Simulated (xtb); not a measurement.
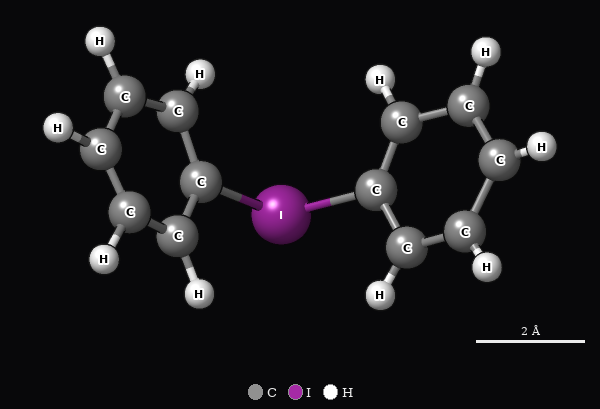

The structure as given in the input (ball-and-stick view, seen at a tilt).

## Run report: C₁₂H₁₀I (charge +1), geometry relaxation (part 1 of 5)

The run: geometry relaxation of C₁₂H₁₀I, charge +1. Method and program: GFN2-xTB (xtb 6.7.1).

### Log
```
* xtb version 6.7.1
   ID    Z sym.   atoms
    1    6 c      1-4, 6-13
    2   53 i      5
    3    1 h      14-23

           -------------------------------------------------
          |                Calculation Setup                |
           -------------------------------------------------

          program call               : xtb struc.tmol -I xtb.inp -o normal -c 1 --uhf 0 --gfn 2 -P 1
          coordinate file            : struc.tmol
          omp threads                :                     1

           -------------------------------------------------
          |                 G F N 2 - x T B                 |
           -------------------------------------------------

      * Hamiltonian:
        H0-scaling (s, p, d)           1.850000    2.230000    2.230000
        zeta-weighting                 0.500000
      * Dispersion:
        s8                             2.700000
        a1                             0.520000
        a2                             5.000000
        s9                             5.000000
      * Repulsion:
        kExp                           1.500000    1.000000
        rExp                           1.000000
      * Coulomb:
        alpha                          2.000000
        third order                    shell-resolved
        anisotropic                    true
        a3                             3.000000
        a5                             4.000000
        cn-shift                       1.200000
        cn-exp                         4.000000
        max-rad                        5.000000

          ...................................................
          :                      SETUP                      :
          :.................................................:
          :  # basis functions                  68          :
          :  # atomic orbitals                  67          :
          :  # shells                           37          :
          :  # electrons                        64          :
          :  max. iterations                   250          :
          :  Hamiltonian                  GFN2-xTB          :
          :  restarted?                      false          :
          :  GBSA solvation                  false          :
          :  PC potential                    false          :
          :  electronic temp.          300.0000000     K    :
          :  accuracy                    1.0000000          :
          :  -> integral cutoff          0.2500000E+02      :
          :  -> integral neglect         0.1000000E-07      :
          :  -> SCF convergence          0.1000000E-05 Eh   :
          :  -> wf. convergence          0.1000000E-03 e    :
          :  Broyden damping             0.4000000          :
          :  net charge                          1          :
          :  unpaired electrons                  0          :
          ...................................................

 iter      E             dE          RMSdq      gap      omega  full diag
   1    -34.5753109 -0.345753E+02  0.470E+00    3.45       0.0  T
   2    -34.6210827 -0.457719E-01  0.368E+00    3.47       1.0  T
   3    -34.6364458 -0.153631E-01  0.179E+00    3.54       1.0  T
   4    -34.6418489 -0.540312E-02  0.611E-01    3.38       1.0  T
   5    -34.6461175 -0.426860E-02  0.330E-01    3.46       1.0  T
   6    -34.6465935 -0.476014E-03  0.154E-01    3.48       1.0  T
   7    -34.6468947 -0.301195E-03  0.725E-02    3.46       1.0  T
   8    -34.6468961 -0.141899E-05  0.339E-02    3.46       1.0  T
   9    -34.6469098 -0.136768E-04  0.186E-02    3.46       1.1  T
  10    -34.6469101 -0.259627E-06  0.118E-02    3.46       1.8  T
  11    -34.6469103 -0.232308E-06  0.228E-03    3.46       9.2  T
  12    -34.6469104 -0.583463E-07  0.211E-03    3.46       9.9  T
  13    -34.6469104 -0.519826E-08  0.791E-04    3.46      26.3  T
  14    -34.6469104 -0.411892E-08  0.496E-04    3.46      42.0  T

   *** convergence criteria satisfied after 14 iterations ***

         #    Occupation            Energy/Eh            Energy/eV
      -------------------------------------------------------------
         1        2.0000           -0.9320901             -25.3635
       ...           ...                  ...                  ...
        26        2.0000           -0.5787827             -15.7495
        27        2.0000           -0.5764604             -15.6863
        28        2.0000           -0.5713144             -15.5463
        29        2.0000           -0.5710230             -15.5383
        30        2.0000           -0.5695483             -15.4982
        31        2.0000           -0.5643517             -15.3568
        32        2.0000           -0.5526709             -15.0389 (HOMO)
        33                         -0.4255275             -11.5792 (LUMO)
        34                         -0.4173942             -11.3579
        35                         -0.3888816             -10.5820
        36                         -0.3872398             -10.5373
        37                         -0.3759391             -10.2298
       ...                                ...                  ...
        67                          0.6655700              18.1111
      -------------------------------------------------------------
                  HL-Gap            0.1271434 Eh            3.4597 eV
             Fermi-level           -0.4890992 Eh          -13.3091 eV

 SCC (total)                   0 d,  0 h,  0 min,  0.059 sec
 SCC setup                      ...        0 min,  0.000 sec (  0.594%)
 Dispersion                     ...        0 min,  0.000 sec (  0.712%)
 classical contributions        ...        0 min,  0.000 sec (  0.165%)
 integral evaluation            ...        0 min,  0.008 sec ( 13.081%)
 iterations                     ...        0 min,  0.033 sec ( 56.400%)
 molecular gradient             ...        0 min,  0.017 sec ( 28.406%)
 printout                       ...        0 min,  0.000 sec (  0.587%)

         :::::::::::::::::::::::::::::::::::::::::::::::::::::
         ::                     SUMMARY                     ::
         :::::::::::::::::::::::::::::::::::::::::::::::::::::
         :: total energy             -33.984096458482 Eh    ::
         :: gradient norm              0.443094409587 Eh/a0 ::
         :: HOMO-LUMO gap              3.459747052278 eV    ::
         ::.................................................::
         :: SCC energy               -34.646698229909 Eh    ::
         :: -> isotropic ES            0.071804639155 Eh    ::
         :: -> anisotropic ES         -0.011046652382 Eh    ::
         :: -> anisotropic XC          0.025014858153 Eh    ::
         :: -> dispersion             -0.022822761668 Eh    ::
         :: repulsion energy           0.662601771427 Eh    ::
         :: add. restraining           0.000000000000 Eh    ::
         :: total charge               1.000000000000 e     ::
         :::::::::::::::::::::::::::::::::::::::::::::::::::::

      -----------------------------------------------------------
     |                   =====================                   |
     |                        A N C O P T                        |
     |                   =====================                   |
     |               Approximate Normal Coordinate               |
     |                Rational Function Optimizer                |
      -----------------------------------------------------------
      -----------------------------------------------------------
     |                   =====================                   |
     |                        A N C O P T                        |
     |                   =====================                   |
     |               Approximate Normal Coordinate               |
     |                Rational Function Optimizer                |
      -----------------------------------------------------------

          ...................................................
          :                      SETUP                      :
          :.................................................:
          :   optimization level            normal          :
          :   max. optcycles                   200          :
          :   ANC micro-cycles                  20          :
          :   degrees of freedom                63          :
          :.................................................:
          :   RF solver                   davidson          :
          :   write xtbopt.log                true          :
          :   linear?                        false          :
          :   energy convergence         0.5000000E-05 Eh   :
          :   grad. convergence          0.1000000E-02 Eh/α :
          :   maxmium RF displ.          1.0000000          :
          :   Hlow (freq-cutoff)         0.1000000E-01      :
          :   Hmax (freq-cutoff)         5.0000000          :
          :   S6 in model hess.         20.0000000          :
          ...................................................

generating ANC from exact Hessian ...
Using Swart-Hessian
 Shifting diagonal of input Hessian by    0.0000000000000000
 Lowest  eigenvalues of input Hessian
    0.000000    0.000000    0.000000    0.000000    0.000000    0.000000
    0.017785    0.021111    0.040916    0.043653    0.061863    0.076261
    0.102800    0.121258    0.150065    0.174519    0.207131    0.265659
 Highest eigenvalues
    2.209603    2.224160    2.254218    2.282721    2.426130    2.940452

........................................................................
.............................. CYCLE    1 ..............................
........................................................................

 iter      E             dE          RMSdq      gap      omega  full diag
   1    -34.6469104 -0.346469E+02  0.227E-04    3.46       0.0  T
   2    -34.6469104 -0.288281E-09  0.180E-04    3.46     116.2  T
   3    -34.6469104 -0.244533E-09  0.123E-04    3.46     170.1  T
     SCC iter.                  ...        0 min,  0.008 sec
     gradient                   ...        0 min,  0.018 sec
 * total energy  :   -33.9840965 Eh     change       -0.5435723E-09 Eh
   gradient norm :     0.4430948 Eh/α   predicted     0.0000000E+00 (-100.00%)
   displ. norm   :     0.2717118 α      lambda       -0.1102868E+00
   maximum displ.:     0.0864656 α      in ANC's #49, #37, #54, ...

........................................................................
.............................. CYCLE    2 ..............................
........................................................................

 iter      E             dE          RMSdq      gap      omega  full diag
   1    -34.6646172 -0.346646E+02  0.326E-01    3.65       0.0  T
   2    -34.6647941 -0.176836E-03  0.203E-01    3.67       1.0  T
   3    -34.6646969  0.972094E-04  0.123E-01    3.67       1.0  T
   4    -34.6648853 -0.188477E-03  0.263E-02    3.67       1.0  T
   5    -34.6648866 -0.128810E-05  0.110E-02    3.67       1.9  T
   6    -34.6648868 -0.202455E-06  0.808E-03    3.67       2.6  T
   7    -34.6648871 -0.267551E-06  0.445E-03    3.68       4.7  T
   8    -34.6648871 -0.513604E-07  0.308E-03    3.68       6.8  T
   9    -34.6648872 -0.170381E-07  0.958E-04    3.68      21.8  T
  10    -34.6648872 -0.105928E-07  0.527E-04    3.68      39.6  T
     SCC iter.                  ...        0 min,  0.030 sec
     gradient                   ...        0 min,  0.020 sec
 * total energy  :   -34.0619135 Eh     change       -0.7781701E-01 Eh
   gradient norm :     0.2083981 Eh/α   predicted    -0.5921478E-01 ( -23.91%)
   displ. norm   :     0.2705930 α      lambda       -0.5043679E-01
   maximum displ.:     0.0687844 α      in ANC's #16, #49, #54, ...

........................................................................
.............................. CYCLE    3 ..............................
........................................................................

 iter      E             dE          RMSdq      gap      omega  full diag
   1    -34.6912505 -0.346913E+02  0.340E-01    3.76       0.0  T
   2    -34.6913766 -0.126054E-03  0.207E-01    3.78       1.0  T
   3    -34.6912660  0.110522E-03  0.122E-01    3.80       1.0  T
   4    -34.6914423 -0.176240E-03  0.276E-02    3.79       1.0  T
   5    -34.6914455 -0.323708E-05  0.150E-02    3.79       1.4  T
   6    -34.6914457 -0.176956E-06  0.108E-02    3.80       1.9  T
   7    -34.6914460 -0.302856E-06  0.559E-03    3.80       3.7  T
   8    -34.6914461 -0.100177E-06  0.316E-03    3.80       6.6  T
   9    -34.6914461 -0.486556E-07  0.972E-04    3.80      21.5  T
  10    -34.6914462 -0.726627E-08  0.527E-04    3.80      39.6  T
     SCC iter.                  ...        0 min,  0.024 sec
     gradient                   ...        0 min,  0.020 sec
 * total energy  :   -34.0923596 Eh     change       -0.3044613E-01 Eh
   gradient norm :     0.0592081 Eh/α   predicted    -0.2706772E-01 ( -11.10%)
   displ. norm   :     0.1107809 α      lambda       -0.5046769E-02
   maximum displ.:     0.0320128 α      in ANC's #16, #20, #34, ...

........................................................................
.............................. CYCLE    4 ..............................
........................................................................

 iter      E             dE          RMSdq      gap      omega  full diag
   1    -34.7025063 -0.347025E+02  0.139E-01    3.73       0.0  T
   2    -34.7025133 -0.703616E-05  0.845E-02    3.74       1.0  T
   3    -34.7025059  0.742753E-05  0.349E-02    3.75       1.0  T
   4    -34.7025155 -0.963800E-05  0.152E-02    3.75       1.4  T
   5    -34.7025168 -0.126756E-05  0.954E-03    3.75       2.2  T
   6    -34.7025168 -0.444186E-07  0.505E-03    3.75       4.1  T
   7    -34.7025169 -0.100629E-06  0.237E-03    3.75       8.8  T
   8    -34.7025169 -0.137954E-07  0.103E-03    3.75      20.2  T
   9    -34.7025170 -0.159360E-07  0.353E-04    3.75      59.1  T
  10    -34.7025170 -0.554316E-09  0.226E-04    3.75      92.4  T
     SCC iter.                  ...        0 min,  0.034 sec
     gradient                   ...        0 min,  0.020 sec
 * total energy  :   -34.0958383 Eh     change       -0.3478666E-02 Eh
   gradient norm :     0.0479610 Eh/α   predicted    -0.2554369E-02 ( -26.57%)
   displ. norm   :     0.1292069 α      lambda       -0.3543794E-02
   maximum displ.:     0.0379687 α      in ANC's #5, #1, #6, ...

........................................................................
.............................. CYCLE    5 ..............................
........................................................................

 iter      E             dE          RMSdq      gap      omega  full diag
   1    -34.7119325 -0.347119E+02  0.155E-01    3.67       0.0  T
   2    -34.7119399 -0.744426E-05  0.977E-02    3.68       1.0  T
   3    -34.7119218  0.181251E-04  0.479E-02    3.68       1.0  T
   4    -34.7119472 -0.253768E-04  0.186E-02    3.69       1.1  T
   5    -34.7119473 -0.135555E-06  0.110E-02    3.69       1.9  T
   6    -34.7119478 -0.504698E-06  0.532E-03    3.69       3.9  T
   7    -34.7119480 -0.162480E-06  0.232E-03    3.69       9.0  T
   8    -34.7119480 -0.182220E-07  0.103E-03    3.69      20.3  T
   9    -34.7119480 -0.929430E-08  0.365E-04    3.69      57.1  T
  10    -34.7119480 -0.953264E-10  0.211E-04    3.69      98.7  T
     SCC iter.                  ...        0 min,  0.049 sec
     gradient                   ...        0 min,  0.036 sec
 * total energy  :   -34.0984119 Eh     change       -0.2573641E-02 Eh
   gradient norm :     0.0366113 Eh/α   predicted    -0.1801481E-02 ( -30.00%)
   displ. norm   :     0.1273155 α      lambda       -0.2444669E-02
   maximum displ.:     0.0366604 α      in ANC's #1, #3, #5, ...

........................................................................
.............................. CYCLE    6 ..............................
........................................................................
```

Timing: the xtb run behind this (23 atoms in its input) needed 1.4 s (wall time) on one thread of Intel Xeon at 2.5 GHz (Skylake/Cascade Lake). Command: `xtb struc.tmol -I xtb.inp -o normal -c 1 --uhf 0 --gfn 2 -P 1 > run.log 2> xtb.err`. The host was shared with other jobs, which can slow a run.
